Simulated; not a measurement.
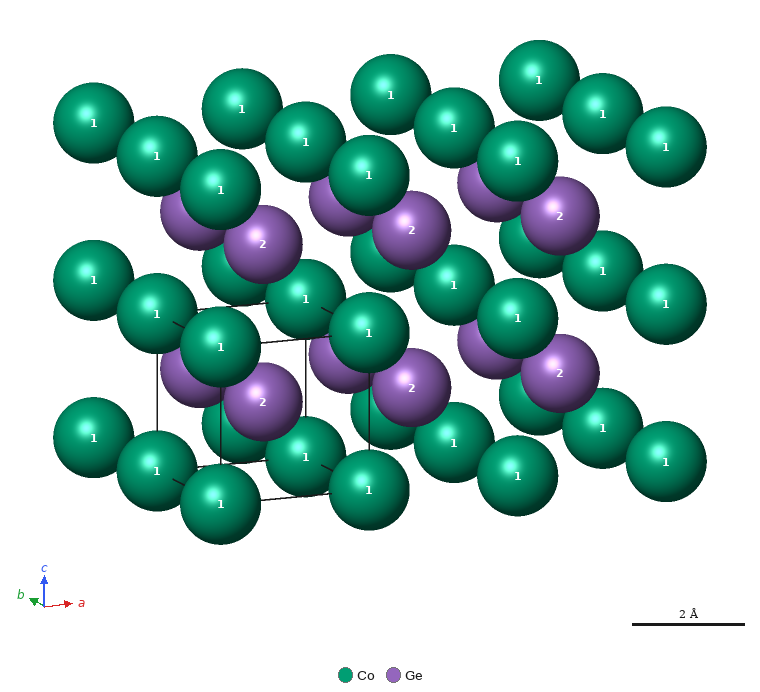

**Figure 1.** The structure as given in the input (spheres-only view of the cell of the calculation, repeated 3 × 2 × 2, seen slightly off an axis; atoms are numbered from 1 in the order of the input). An atom can appear more than once, as a periodic image.

**Geometry relaxation, with input and output: CoGe (part 1 of 2)**

System: CoGe (2 atoms in the cell).
Method: DFT r2SCAN, scalar-relativistic, plane waves, PAW, no spin polarisation.

The structure was built on a prototype by a generator; it need not be a known phase. It belongs to a series of runs on one base structure; here: no spin polarisation. Figures and captions count atoms from 1; the log counts them from 0 in places.

### Input file
```yaml
crystal:
  lattice:
    - [2.8980918861, 0.0, 0.0]
    - [0.0, 2.8980918861, 0.0]
    - [0.0, 0.0, 2.8966496127]
  atoms:
    - { symbol: Co, position: [0.0, 0.0, 0.0] }
    - { symbol: Ge, position: [0.5, 0.5, 0.5] }
basis:
  ecutwfc: 500
kpoints:
  mp_grid: { grid: [16, 16, 12] }
hamiltonian:
  xc: r2scan
scf:
  occupations: { method: gaussian, width: 0.1 }
  lower_state_search: "off"
output:
  forces: true
  stress: true
  eigenvalues: true
relax:
  adjacent_minimum: "off"
  f_tol: 0.01
  max_steps: 60
  cell: { stress_tol: 0.05 }
```

Command:
```bash
dft run input.yaml --threads 1 --pin off --max-ram 2560MiB --backend cpu --events-out ev --progress --plain --runs-dir out
```

### The program's output
```
Engine: dft, x86_64-unknown-linux-gnu
Pseudopotentials: kind: paw
Pseudopotential: Co, paw, valence charge 17, recommended cutoff 500 eV (meta_gga), Co.paw
Pseudopotential: Ge, paw, valence charge 14, recommended cutoff 500 eV (meta_gga), Ge.paw
Functional definition: r2SCAN
  parameter k0 = 0.174
  parameter k1 = 0.065
  parameter a1 = 4.9479
  exchange = r2scan_x(k0 = k0, k1 = k1, a1 = a1)
  correlation = r2scan_c
Crystal: 2 atoms, lattice volume = 24.329 Å³
Basis set: ecut = 500 eV, 619 PW (Γ), exchange–correlation on 96×96×96 points (64 copies of the dense FFT grid, shifted against one another)
Bands: 20, of which v1, the nominal top of the filled ones, is band 16 counted from 1 (15 counted from 0)
Symmetry: 16 space group operations
Space group: P4/mmm (ITA 123), of the structure as read, at distance tolerance 2.9e-5 Å
k-points: 315 of 3072
Non-local potential: Co, projectors of the file, l = 0: 3, l = 1: 2, l = 2: 3, l = 3: 1
Non-local potential: Ge, projectors of the file, l = 0: 2, l = 1: 2, l = 2: 3, l = 3: 1
PAW form: soft (Blöchl's): semilocal exchange-correlation on the pseudo side does not see the compensation charge
PAW frozen core: Co, regenerated for the run's functional (the file was generated under x = pbe(κ = 0.804, μ = 0.2195149727645171), c = pbe(β = 0.06672455060314922))
PAW frozen core: Ge, regenerated for the run's functional (the file was generated under x = pbe(κ = 0.804, μ = 0.2195149727645171), c = pbe(β = 0.06672455060314922))
PAW one-centre angular grid: Co, 590 points (default); XC on 160 Gauss nodes
PAW one-centre angular grid: Ge, 590 points (default); XC on 160 Gauss nodes
Initial density: superposition of atomic densities (neutral atoms: chi_scale 0, normalization atom), corrected by the library's trained network
Initial wavefunctions: pseudopotential atomic-orbital guess
Functional: x = r2scan, c = r2scan; τ floored in thin density (d = 2e-4 eV/Å³)
SCF iter   1: F=-9434.006627 eV  HF=-9433.960621 eV  |F-HF|=4.60e-2  |Δ(HF+E_count)|=         —  Δρ=1.56e-2  dr2=3.28e-2  dr2_τ=4.55e-2  ethr=1.77e-3  ⟨swp⟩=4.6  Hψ=25670  notcnv=0
preconditioner: auto → none  [metal: Δε(μ)=0.001 eV  Ē_g=19.130 eV  σ=0.100 eV  W_gap=0.00  n_scr=6 (ndim 8)  ℏωp=36.1 eV  f_vac=0.000  D(μ)=2.61/eV (n_scr^D=32)  sad-step TF]
SCF iter   2: F=-9434.024435 eV  HF=-9434.027484 eV  |F-HF|=3.05e-3  |Δ(HF+E_count)|=   6.69e-2  Δρ=3.56e-3  dr2=1.09e-3  dr2_τ=1.46e-4  ethr=1.06e-4  ⟨swp⟩=2.0  Hψ=16315  notcnv=0  defer=65
SCF iter   3: F=-9434.013328 eV  HF=-9434.028495 eV  |F-HF|=1.52e-2  |Δ(HF+E_count)|=   1.01e-3  Δρ=1.03e-2  dr2=1.78e-2  dr2_τ=1.23e-4  ethr=3.51e-6  ⟨swp⟩=2.0  Hψ=13588  notcnv=0  defer=65
SCF iter   4: F=-9434.024816 eV  HF=-9434.026882 eV  |F-HF|=2.07e-3  |Δ(HF+E_count)|=   1.61e-3  Δρ=4.10e-3  dr2=2.60e-3  dr2_τ=1.59e-5  ethr=3.51e-6  ⟨swp⟩=2.0  Hψ=13159  notcnv=0  defer=65
SCF iter   5: F=-9434.026239 eV  HF=-9434.026780 eV  |F-HF|=5.41e-4  |Δ(HF+E_count)|=   1.02e-4  Δρ=2.21e-3  dr2=7.80e-4  dr2_τ=2.37e-5  ethr=3.51e-6  ⟨swp⟩=2.0  Hψ=8349  notcnv=0  defer=65
SCF iter   6: F=-9434.026767 eV  HF=-9434.026768 eV  |F-HF|=9.54e-7  |Δ(HF+E_count)|=   1.18e-5  Δρ=1.58e-4  dr2=2.47e-6  dr2_τ=2.90e-7  ethr=2.52e-6  ⟨swp⟩=2.0  Hψ=8678  notcnv=0  defer=65
SCF iter   7: F=-9434.026786 eV  HF=-9434.026786 eV  |F-HF|=2.09e-7  |Δ(HF+E_count)|=   1.88e-5  Δρ=5.15e-5  dr2=3.15e-7  dr2_τ=7.98e-8  ethr=7.98e-9  ⟨swp⟩=2.0  Hψ=10410  notcnv=0  defer=65
SCF iter   8: F=-9434.026786 eV  HF=-9434.026786 eV  |F-HF|=3.20e-10  |Δ(HF+E_count)|=   1.04e-8  Δρ=8.66e-6  dr2=6.62e-9  dr2_τ=2.88e-9  ethr=3.23e-10  ⟨swp⟩=5.6  Hψ=24181  notcnv=0
SCF 1 converged in 8 iterations: F = -9434.026786 eV  dr2 = 6.62e-9
  greatest PAW one-centre occupation: 1.003 electrons in one spin orbital (limit 2), on the Co atom at site 0 (counted from 0), in its partial waves of l = 1
relax step   1: F+E_penalty+E_count = -9434.02678644 eV  Δ(F+E_penalty+E_count) = +0.000e0 eV  max|allowed force component| = 1.200e-28 eV/Å  Δτ_max = 0.0000 Å  P = -3.858 GPa  Ω = 24.329 Å³  (8 SCF iters, dr2 threshold 1.00e-7 eV, accepted)
Crystal: 2 atoms, lattice volume = 23.960 Å³
Initial density: handed on by an earlier stage of this run
Initial wavefunctions: those handed on with the density
iter 1 solved again at ethr=2.94e-6 eV; its pass at ethr=3.10e-3 eV (dr2=9.11e-4 eV) is discarded
SCF iter   1: F=-9434.032299 eV  HF=-9434.026967 eV  |F-HF|=5.33e-3  |Δ(HF+E_count)|=         —  Δρ=1.73e-3  dr2=1.00e-3  dr2_τ=8.31e-3  ethr=2.94e-6  ⟨swp⟩=1.1  Hψ=34521  notcnv=0
preconditioner: auto → none  [metal: Δε(μ)=0.009 eV  Ē_g=19.142 eV  σ=0.100 eV  W_gap=0.05  n_scr=6 (ndim 8)  ℏωp=36.4 eV  f_vac=0.000  D(μ)=2.68/eV (n_scr^D=32)]
SCF iter   2: F=-9434.030225 eV  HF=-9434.033295 eV  |F-HF|=3.07e-3  |Δ(HF+E_count)|=   6.33e-3  Δρ=4.37e-3  dr2=3.33e-3  dr2_τ=4.36e-5  ethr=2.94e-6  ⟨swp⟩=2.0  Hψ=12615  notcnv=0  recentre
SCF iter   3: F=-9434.032418 eV  HF=-9434.033015 eV  |F-HF|=5.97e-4  |Δ(HF+E_count)|=   2.80e-4  Δρ=1.92e-3  dr2=7.68e-4  dr2_τ=2.65e-6  ethr=2.94e-6  ⟨swp⟩=2.0  Hψ=9338  notcnv=0
SCF iter   4: F=-9434.032954 eV  HF=-9434.032951 eV  |F-HF|=3.12e-6  |Δ(HF+E_count)|=   6.45e-5  Δρ=2.90e-4  dr2=9.87e-6  dr2_τ=7.03e-7  ethr=2.48e-6  ⟨swp⟩=1.2  Hψ=7653  notcnv=0
SCF iter   5: F=-9434.032938 eV  HF=-9434.032940 eV  |F-HF|=1.58e-6  |Δ(HF+E_count)|=   1.06e-5  Δρ=1.63e-4  dr2=3.03e-6  dr2_τ=5.71e-8  ethr=3.18e-8  ⟨swp⟩=2.0  Hψ=11224  notcnv=0
SCF iter   6: F=-9434.032937 eV  HF=-9434.032940 eV  |F-HF|=3.50e-6  |Δ(HF+E_count)|=   6.45e-8  Δρ=1.87e-4  dr2=4.52e-6  dr2_τ=6.64e-8  ethr=9.77e-9  ⟨swp⟩=1.0  Hψ=6301  notcnv=0
SCF iter   7: F=-9434.032939 eV  HF=-9434.032940 eV  |F-HF|=1.10e-6  |Δ(HF+E_count)|=   3.40e-7  Δρ=1.04e-4  dr2=1.43e-6  dr2_τ=1.78e-8  ethr=9.77e-9  ⟨swp⟩=1.0  Hψ=6300  notcnv=0
SCF iter   8: F=-9434.032939 eV  HF=-9434.032940 eV  |F-HF|=2.56e-7  |Δ(HF+E_count)|=   1.02e-7  Δρ=5.24e-5  dr2=3.64e-7  dr2_τ=4.93e-9  ethr=4.62e-9  ⟨swp⟩=1.0  Hψ=6300  notcnv=0
SCF iter   9: F=-9434.032940 eV  HF=-9434.032940 eV  |F-HF|=5.23e-9  |Δ(HF+E_count)|=   1.76e-8  Δρ=7.42e-6  dr2=6.30e-9  dr2_τ=3.69e-11  ethr=6.45e-10  ⟨swp⟩=5.2  Hψ=25173  notcnv=0
SCF 2 converged in 9 iterations: F = -9434.032940 eV  dr2 = 6.30e-9
[... from here on the iterations of each SCF are left out, up to the last one ...]
relax step   2: F+E_penalty+E_count = -9434.03293965 eV  Δ(F+E_penalty+E_count) = -6.153e-3 eV  max|allowed force component| = 8.677e-30 eV/Å  Δτ_max = 0.0000 Å  P = -1.222 GPa  Ω = 23.960 Å³  energy of the carried Pulay correction = +2.669e-4 eV  (9 SCF iters, dr2 threshold 2.00e-7 eV, accepted)
Crystal: 2 atoms, lattice volume = 23.793 Å³
preconditioner: auto → none  [metal: Δε(μ)=0.002 eV  Ē_g=19.200 eV  σ=0.100 eV  W_gap=0.01  n_scr=6 (ndim 8)  ℏωp=36.5 eV  f_vac=0.000  D(μ)=2.65/eV (n_scr^D=32)]
SCF 3 converged in 8 iterations: F = -9434.033683 eV  dr2 = 5.77e-8
relax step   3: F+E_penalty+E_count = -9434.03368261 eV  Δ(F+E_penalty+E_count) = -7.430e-4 eV  max|allowed force component| = 1.479e-30 eV/Å  Δτ_max = 0.0000 Å  P = +0.049 GPa  Ω = 23.793 Å³  energy of the carried Pulay correction = +3.893e-4 eV  (8 SCF iters, dr2 threshold 2.00e-7 eV, accepted)
Crystal: 2 atoms, lattice volume = 23.799 Å³
preconditioner: auto → none  [metal: Δε(μ)=0.002 eV  Ē_g=19.203 eV  σ=0.100 eV  W_gap=0.01  n_scr=6 (ndim 8)  ℏωp=36.5 eV  f_vac=0.000  D(μ)=2.67/eV (n_scr^D=32)]
SCF 4 converged in 5 iterations: F = -9434.033684 eV  dr2 = 1.42e-9
relax step   4: F+E_penalty+E_count = -9434.03368391 eV  Δ(F+E_penalty+E_count) = -1.295e-6 eV  max|allowed force component| = 1.874e-30 eV/Å  Δτ_max = 0.0000 Å  P = +0.004 GPa  Ω = 23.799 Å³  energy of the carried Pulay correction = +3.851e-4 eV  (5 SCF iters, dr2 threshold 1.60e-8 eV, accepted)
Crystal: 2 atoms, lattice volume = 23.944 Å³
Basis set: ecut = 500 eV, 611 PW (Γ), exchange–correlation on 96×96×96 points (64 copies of the dense FFT grid, shifted against one another)
preconditioner: auto → none  [metal: Δε(μ)=0.011 eV  Ē_g=19.161 eV  σ=0.100 eV  W_gap=0.06  n_scr=6 (ndim 8)  ℏωp=36.4 eV  f_vac=0.000  D(μ)=2.73/eV (n_scr^D=32)]
SCF 5 converged in 8 iterations: F = -9434.034160 eV  dr2 = 1.13e-9
relax step   5: F+E_penalty+E_count = -9434.03416029 eV  Δ(F+E_penalty+E_count) = -4.764e-4 eV  max|allowed force component| = 1.578e-30 eV/Å  Δτ_max = 0.0000 Å  P = -1.092 GPa  Ω = 23.944 Å³  energy of the carried Pulay correction = +2.786e-4 eV  (8 SCF iters, dr2 threshold 1.32e-8 eV, accepted)
Crystal: 2 atoms, lattice volume = 24.531 Å³
Basis set: ecut = 500 eV, 633 PW (Γ), exchange–correlation on 96×96×96 points (64 copies of the dense FFT grid, shifted against one another)
preconditioner: auto → none  [metal: Δε(μ)=0.010 eV  Ē_g=19.008 eV  σ=0.100 eV  W_gap=0.06  n_scr=6 (ndim 8)  ℏωp=36.0 eV  f_vac=0.000  D(μ)=1.55/eV (n_scr^D=18)]
SCF 6 converged in 8 iterations: F = -9434.024216 eV  dr2 = 8.82e-9
relax step   6: F+E_penalty+E_count = -9434.02421574 eV  Δ(F+E_penalty+E_count) = +9.945e-3 eV  max|allowed force component| = 1.085e-30 eV/Å  Δτ_max = 0.0000 Å  P = -4.873 GPa  Ω = 24.531 Å³  energy of the carried Pulay correction = -1.435e-4 eV  (8 SCF iters, dr2 threshold 2.00e-7 eV, rejected (line search))
preconditioner: auto → none  [metal: Δε(μ)=0.011 eV  Ē_g=19.140 eV  σ=0.100 eV  W_gap=0.06  n_scr=6 (ndim 8)  ℏωp=36.4 eV  f_vac=0.000  D(μ)=2.19/eV (n_scr^D=26)]
SCF 7 converged in 11 iterations: F = -9434.035560 eV  dr2 = 1.78e-11
relax step   7: F+E_penalty+E_count = -9434.03556012 eV  Δ(F+E_penalty+E_count) = -1.400e-3 eV  max|allowed force component| = 1.085e-30 eV/Å  Δτ_max = 0.0000 Å  P = -1.076 GPa  Ω = 23.944 Å³  energy of the carried Pulay correction = +2.788e-4 eV  (11 SCF iters, accepted)
Crystal: 2 atoms, lattice volume = 23.992 Å³
Basis set: ecut = 500 eV, 603 PW (Γ), exchange–correlation on 96×96×96 points (64 copies of the dense FFT grid, shifted against one another)
preconditioner: auto → none  [metal: Δε(μ)=0.014 eV  Ē_g=19.150 eV  σ=0.100 eV  W_gap=0.08  n_scr=6 (ndim 8)  ℏωp=36.4 eV  f_vac=0.000  D(μ)=1.84/eV (n_scr^D=18)]
SCF 8 converged in 7 iterations: F = -9434.042649 eV  dr2 = 4.16e-8
relax step   8: F+E_penalty+E_count = -9434.04264874 eV  Δ(F+E_penalty+E_count) = -7.089e-3 eV  max|allowed force component| = 1.775e-30 eV/Å  Δτ_max = 0.0000 Å  P = -1.356 GPa  Ω = 23.992 Å³  energy of the carried Pulay correction = +2.446e-4 eV  (7 SCF iters, dr2 threshold 2.00e-7 eV, accepted)
Crystal: 2 atoms, lattice volume = 23.837 Å³
Basis set: ecut = 500 eV, 601 PW (Γ), exchange–correlation on 96×96×96 points (64 copies of the dense FFT grid, shifted against one another)
preconditioner: auto → none  [metal: Δε(μ)=0.006 eV  Ē_g=19.194 eV  σ=0.100 eV  W_gap=0.03  n_scr=6 (ndim 8)  ℏωp=36.5 eV  f_vac=0.000  D(μ)=1.60/eV (n_scr^D=18)]
SCF 9 converged in 6 iterations: F = -9434.043719 eV  dr2 = 2.44e-8
relax step   9: F+E_penalty+E_count = -9434.04371936 eV  Δ(F+E_penalty+E_count) = -1.071e-3 eV  max|allowed force component| = 8.875e-31 eV/Å  Δτ_max = 0.0000 Å  P = -0.141 GPa  Ω = 23.837 Å³  energy of the carried Pulay correction = +3.577e-4 eV  (6 SCF iters, dr2 threshold 2.00e-7 eV, accepted)
Crystal: 2 atoms, lattice volume = 23.819 Å³
preconditioner: auto → none  [metal: Δε(μ)=0.025 eV  Ē_g=19.203 eV  σ=0.100 eV  W_gap=0.14  n_scr=6 (ndim 8)  ℏωp=36.5 eV  f_vac=0.000  D(μ)=1.58/eV (n_scr^D=18)]
SCF 10 converged in 4 iterations: F = -9434.043742 eV  dr2 = 1.08e-8
relax step  10: F+E_penalty+E_count = -9434.04374155 eV  Δ(F+E_penalty+E_count) = -2.219e-5 eV  max|allowed force component| = 1.972e-30 eV/Å  Δτ_max = 0.0000 Å  P = +0.004 GPa  Ω = 23.819 Å³  energy of the carried Pulay correction = +3.714e-4 eV  (4 SCF iters, dr2 threshold 5.73e-8 eV, accepted)
Basis set: ecut = 500 eV, 601 PW (Γ), exchange–correlation on 96×96×80 points (64 copies of the dense FFT grid, shifted against one another)
Initial wavefunctions: pseudopotential atomic-orbital guess (no wavefunctions were taken with the density)
SCF 11 converged in 7 iterations: F = -9434.043562 eV  dr2 = 8.18e-12
relax step  11: F+E_penalty+E_count = -9434.04356169 eV  Δ(F+E_penalty+E_count) = +1.799e-4 eV  max|allowed force component| = 3.254e-30 eV/Å  Δτ_max = 0.0000 Å  P = -0.009 GPa  Ω = 23.819 Å³  stress off target by 5.12e-2 GPa  SCF on the basis re-selected at this cell (its energy is not comparable with the rows above)  (7 SCF iters)
basis re-selected at this cell: Δ(F+E_penalty+E_count) = +1.799e-4 eV, ΔP = -0.013 GPa vs the last step (what re-selecting the basis moved, of the pressure what is left beyond the Pulay correction that the steps carried, after the strain that the cell walked since its last selection, with what the two solves' SCF thresholds leave and, on support functions, any second-order correction that the steps lacked; it is no measure of the basis error at this ecutwfc). The dense FFT grid was sized anew with the basis: this SCF ran on 24×24×20 points, the steps before it on 24×24×24, so part of this shift can come from that change (see relax.cell in the input reference). This SCF's stress stands 5.12e-2 GPa from its target on what of the cell is left free (relax.cell.stress_tol is 5.00e-2 GPa) and its largest allowed force component is 3.25e-30 eV/Å (relax.f_tol is 1.00e-2 eV/Å): not within both, so this SCF does not close the relaxation
Crystal: 2 atoms, lattice volume = 23.818 Å³
preconditioner: auto → none  [metal: Δε(μ)=0.024 eV  Ē_g=19.204 eV  σ=0.100 eV  W_gap=0.13  n_scr=6 (ndim 8)  ℏωp=36.5 eV  f_vac=0.000  D(μ)=1.58/eV (n_scr^D=18)]
SCF 12 converged in 5 iterations: F = -9434.043563 eV  dr2 = 1.48e-10
```

The r2SCAN cell relaxation behind this (2 atoms in its input) needed 10 min of wall time on one thread of Intel Xeon at 2.5 GHz (Skylake/Cascade Lake), with a peak memory of 0.56 GiB. The host was shared, and the program was a development build.
